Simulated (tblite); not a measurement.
Run report: C₆HF₅, geometry relaxation

System: C₆HF₅ (C6HF5 (F-2,6)), SMILES Fc1cc(F)c(F)c(F)c1F.
Method: GFN2-xTB geometry optimisation, gas phase (tblite 0.8.0).

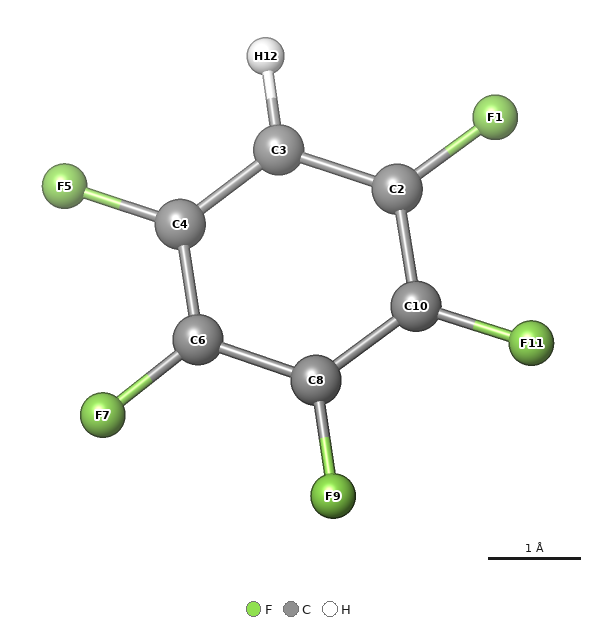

**Figure 1.** The input geometry (ball-and-stick view, seen at an oblique angle; atoms are numbered from 1 in the order of the input).

Results in brief:

| quantity | value |
| --- | --- |
| outcome | converged |
| total energy | −1006.3081 eV |
| hardware | 2 CPU threads, shared host |
| peak memory | 0.18 GiB |

The input:
```
{"job": {"kind": "relax", "xc": "GFN2-xTB", "basis": "xTB"}, "charge": 0, "multiplicity": 1}
F     -0.926500     2.579500     0.039500
C     -0.498400     1.305000     0.010300
C     -1.376700     0.219700     0.036100
C     -0.922300    -1.068000     0.003200
F     -1.777000    -2.127500     0.031200
C      0.432900    -1.300200    -0.024900
F      0.914000    -2.557700    -0.047000
C      1.332000    -0.225100    -0.030700
F      2.685300    -0.464500    -0.067700
C      0.883900     1.077800    -0.010000
F      1.725800     2.138900    -0.027700
H     -2.471800     0.421600     0.061700
```

The first line tells a small driver script what to run in tblite; the rest is the geometry in Å.

Run as:
```bash
OMP_NUM_THREADS=2 python <driver script> task.json out
```

The program's output:
```
step      E/eV     max force
  0   -1006.16524    2.234
  1   -1006.26137    1.249
  2   -1006.28492    0.408
  3   -1006.29693    0.368
  4   -1006.30345    0.166
  5   -1006.30534    0.134
  6   -1006.30640    0.109
  7   -1006.30725    0.086
  8   -1006.30762    0.046
  9   -1006.30774    0.033
 10   -1006.30784    0.030
 11   -1006.30797    0.042
 12   -1006.30805    0.027
 13   -1006.30808    0.009
```

Trajectory as extended XYZ (Å, eV, eV/Å), 9 of the 14 frames kept, from step=0 to step=13:
```
12
Properties=species:S:1:pos:R:3:forces:R:3 step=0 energy=-1006.16524
F    -0.9265    2.5795    0.0395   -0.0940  -0.7110  -0.0320
C    -0.4984    1.3050    0.0103    0.0810  -0.1770   0.1330
C    -1.3767    0.2197    0.0361   -1.5400   1.6170  -0.0540
C    -0.9223   -1.0680    0.0032   -0.5360  -1.0570   0.1210
F    -1.7770   -2.1275    0.0312    0.5450   0.9510  -0.0520
C     0.4329   -1.3002   -0.0249    1.2650  -0.5720  -0.0340
F     0.9140   -2.5577   -0.0470   -0.1470   0.4930   0.0050
C     1.3320   -0.2251   -0.0307    1.4590  -0.6880  -0.0890
F     2.6853   -0.4645   -0.0677   -1.4380   0.1300   0.0570
C     0.8839    1.0778   -0.0100   -0.1400   1.0370  -0.0680
F     1.7258    2.1389   -0.0277   -0.4220  -0.8400   0.0250
H    -2.4718    0.4216    0.0617    0.9670  -0.1830  -0.0120
12
Properties=species:S:1:pos:R:3:forces:R:3 step=2 energy=-1006.28492
F    -0.9299    2.5655    0.0388   -0.1550  -0.2520  -0.0150
C    -0.4976    1.3004    0.0134   -0.0330  -0.1640   0.0770
C    -1.3965    0.2379    0.0343    0.0740  -0.0130  -0.0580
C    -0.9259   -1.0711    0.0061    0.2510   0.3140   0.0720
F    -1.7689   -2.1110    0.0301    0.1460   0.3750  -0.0290
C     0.4510   -1.3042   -0.0253    0.0290   0.1310   0.0040
F     0.9140   -2.5536   -0.0470    0.0690  -0.0040  -0.0020
C     1.3505   -0.2306   -0.0324   -0.1270   0.0270  -0.0340
F     2.6623   -0.4633   -0.0667   -0.0760  -0.0380   0.0140
C     0.8807    1.0849   -0.0117   -0.1170  -0.1980  -0.0440
F     1.7197    2.1243   -0.0272   -0.0430  -0.2410   0.0120
H    -2.4582    0.4200    0.0616   -0.0190   0.0640   0.0030
12
Properties=species:S:1:pos:R:3:forces:R:3 step=3 energy=-1006.29693
F    -0.9340    2.5582    0.0384   -0.1450  -0.1580  -0.0070
C    -0.4983    1.2961    0.0156   -0.0220  -0.0250   0.0400
C    -1.3957    0.2376    0.0326   -0.0820   0.1440  -0.0180
C    -0.9197   -1.0616    0.0081    0.1100  -0.0740   0.0410
F    -1.7651   -2.1011    0.0293    0.1440   0.3380  -0.0220
C     0.4528   -1.3006   -0.0252    0.0750  -0.1080   0.0030
F     0.9160   -2.5542   -0.0471    0.0030   0.1350   0.0020
C     1.3484   -0.2293   -0.0333    0.0270  -0.1220  -0.0280
F     2.6585   -0.4641   -0.0662    0.0030  -0.0220   0.0070
C     0.8776    1.0792   -0.0130   -0.0770   0.0530  -0.0240
F     1.7183    2.1175   -0.0269   -0.0370  -0.2000   0.0080
H    -2.4577    0.4215    0.0617    0.0010   0.0390  -0.0030
12
Properties=species:S:1:pos:R:3:forces:R:3 step=5 energy=-1006.30534
F    -0.9442    2.5478    0.0378   -0.1260   0.0460   0.0050
C    -0.5002    1.2924    0.0188   -0.0140   0.0710  -0.0100
C    -1.3973    0.2406    0.0309   -0.0460   0.0260   0.0240
C    -0.9108   -1.0534    0.0112   -0.0130  -0.0450  -0.0020
F    -1.7585   -2.0820    0.0278   -0.0380   0.0300  -0.0060
C     0.4571   -1.3009   -0.0249    0.0260  -0.0680   0.0060
F     0.9185   -2.5514   -0.0471    0.0210  -0.0050   0.0030
C     1.3480   -0.2318   -0.0352    0.0800  -0.0470  -0.0100
F     2.6567   -0.4658   -0.0657    0.0870  -0.0020  -0.0050
C     0.8728    1.0742   -0.0149    0.0030   0.0150   0.0010
F     1.7170    2.1052   -0.0263    0.0450  -0.0350   0.0010
H    -2.4581    0.4245    0.0616   -0.0250   0.0150  -0.0080
12
Properties=species:S:1:pos:R:3:forces:R:3 step=6 energy=-1006.30640
F    -0.9489    2.5474    0.0379   -0.0960   0.0520   0.0050
C    -0.5009    1.2934    0.0190   -0.0210   0.0380  -0.0120
C    -1.3983    0.2414    0.0312    0.0190  -0.0090   0.0220
C    -0.9096   -1.0529    0.0117   -0.0130   0.0300  -0.0060
F    -1.7584   -2.0784    0.0274   -0.0740  -0.0370  -0.0030
C     0.4583   -1.3024   -0.0247    0.0130   0.0110   0.0050
F     0.9195   -2.5512   -0.0470    0.0310  -0.0650   0.0030
C     1.3496   -0.2333   -0.0357    0.0330   0.0010  -0.0030
F     2.6587   -0.4661   -0.0657    0.0660   0.0050  -0.0060
C     0.8721    1.0735   -0.0151    0.0130  -0.0280   0.0030
F     1.7179    2.1025   -0.0262    0.0550  -0.0070  -0.0010
H    -2.4589    0.4254    0.0614   -0.0260   0.0080  -0.0060
12
Properties=species:S:1:pos:R:3:forces:R:3 step=8 energy=-1006.30762
F    -0.9585    2.5489    0.0381   -0.0190  -0.0040   0.0020
C    -0.5024    1.2964    0.0187   -0.0020  -0.0040  -0.0040
C    -1.3988    0.2425    0.0325    0.0420  -0.0190   0.0050
C    -0.9089   -1.0520    0.0119   -0.0040   0.0280  -0.0030
F    -1.7615   -2.0756    0.0268   -0.0350  -0.0250  -0.0020
C     0.4602   -1.3041   -0.0243   -0.0030   0.0270   0.0010
F     0.9217   -2.5535   -0.0468    0.0050  -0.0350   0.0040
C     1.3529   -0.2350   -0.0364   -0.0260   0.0280   0.0050
F     2.6637   -0.4661   -0.0661   -0.0120   0.0210  -0.0060
C     0.8718    1.0724   -0.0152    0.0090  -0.0090   0.0020
F     1.7216    2.0989   -0.0262    0.0340  -0.0040  -0.0020
H    -2.4606    0.4266    0.0608    0.0130  -0.0060  -0.0030
12
Properties=species:S:1:pos:R:3:forces:R:3 step=10 energy=-1006.30784
F    -0.9609    2.5489    0.0383   -0.0050  -0.0160   0.0000
C    -0.5023    1.2971    0.0184    0.0040  -0.0040   0.0030
C    -1.3977    0.2423    0.0331    0.0070   0.0050  -0.0020
C    -0.9092   -1.0521    0.0117   -0.0020  -0.0290   0.0010
F    -1.7635   -2.0761    0.0266    0.0050   0.0190  -0.0030
C     0.4603   -1.3040   -0.0242   -0.0010  -0.0150   0.0010
F     0.9220   -2.5548   -0.0465   -0.0100   0.0200   0.0040
C     1.3526   -0.2343   -0.0362   -0.0170  -0.0090   0.0030
F     2.6638   -0.4648   -0.0664   -0.0220   0.0200  -0.0040
C     0.8721    1.0727   -0.0151    0.0020   0.0250   0.0010
F     1.7239    2.0981   -0.0263    0.0170  -0.0110  -0.0020
H    -2.4599    0.4264    0.0606    0.0220  -0.0060  -0.0010
12
Properties=species:S:1:pos:R:3:forces:R:3 step=11 energy=-1006.30797
F    -0.9626    2.5483    0.0384   -0.0020  -0.0100  -0.0010
C    -0.5020    1.2974    0.0184    0.0060  -0.0020   0.0060
C    -1.3965    0.2419    0.0334   -0.0100   0.0150  -0.0060
C    -0.9093   -1.0525    0.0116    0.0010  -0.0420   0.0020
F    -1.7647   -2.0759    0.0263    0.0170   0.0280  -0.0030
C     0.4602   -1.3042   -0.0241   -0.0020  -0.0250   0.0010
F     0.9219   -2.5553   -0.0463   -0.0090   0.0320   0.0030
C     1.3517   -0.2338   -0.0360   -0.0070  -0.0240   0.0000
F     2.6629   -0.4633   -0.0668   -0.0150   0.0140  -0.0030
C     0.8723    1.0734   -0.0150   -0.0030   0.0280   0.0000
F     1.7260    2.0972   -0.0264    0.0080  -0.0090  -0.0010
H    -2.4587    0.4260    0.0604    0.0160  -0.0040   0.0000
12
Properties=species:S:1:pos:R:3:forces:R:3 step=13 energy=-1006.30808
F    -0.9649    2.5474    0.0384    0.0010   0.0030   0.0000
C    -0.5017    1.2976    0.0186    0.0020   0.0010   0.0050
C    -1.3953    0.2416    0.0334   -0.0050   0.0060  -0.0050
C    -0.9092   -1.0533    0.0117    0.0010  -0.0080   0.0020
F    -1.7657   -2.0749    0.0259    0.0040   0.0030  -0.0020
C     0.4599   -1.3049   -0.0239   -0.0020  -0.0040   0.0020
F     0.9218   -2.5551   -0.0458    0.0040   0.0060   0.0020
C     1.3504   -0.2338   -0.0358   -0.0010  -0.0080  -0.0020
F     2.6617   -0.4613   -0.0673    0.0000   0.0020  -0.0020
C     0.8725    1.0744   -0.0149   -0.0030   0.0020   0.0010
F     1.7287    2.0959   -0.0266    0.0000  -0.0030  -0.0010
H    -2.4570    0.4257    0.0603    0.0000   0.0000   0.0010
```

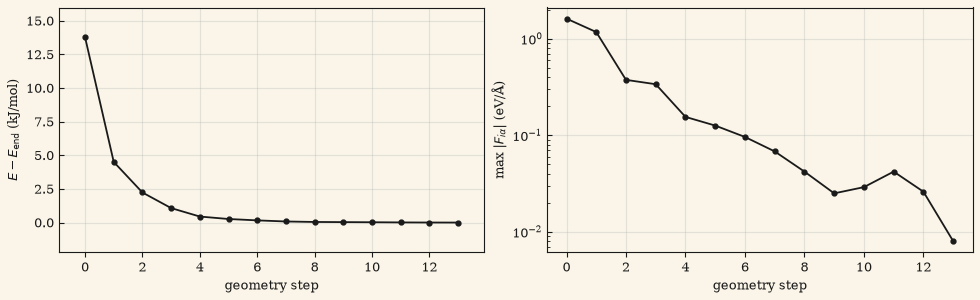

**Figure 2.** Progress of the relaxation, step by step (steps are counted from 0).

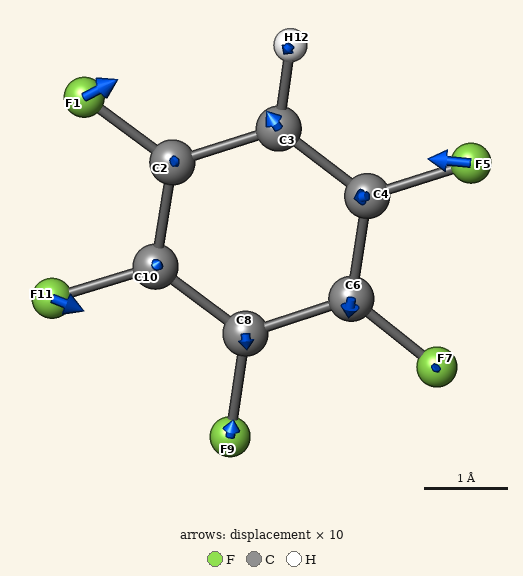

**Figure 3.** The starting structure with the displacements as blue arrows, magnified 10 times (ball-and-stick view, seen at a tilt). The two geometries are laid on each other by the best rigid fit. The largest move after the best rigid fit is that of F5, 0.054 Å. Largest moves by element: F 0.054 Å, C 0.029 Å, H 0.015 Å. Distances before and after: C8–F9 1.375 → 1.331 Å, C3–H12 1.114 → 1.078 Å, C4–F5 1.362 → 1.333 Å, C10–F11 1.355 → 1.333 Å. Among the angles that change: C8–C10–F11 122.6° → 119.9°, C2–C3–C4 121.5° → 119.2°, C3–C4–F5 121.6° → 119.4°. Over 13 geometry steps the energy falls by 13.8 kJ/mol. Largest force component: 1.6 eV/Å at the start, 0.008 eV/Å at the end. (Atoms are counted from 1 in the order of the input.)

Cost: the GFN2-xTB geometry optimisation behind this (12 atoms in its input) needed 0.1 s of wall time on 2 threads of AMD EPYC 7R13. The machine was shared, so the time is rough.
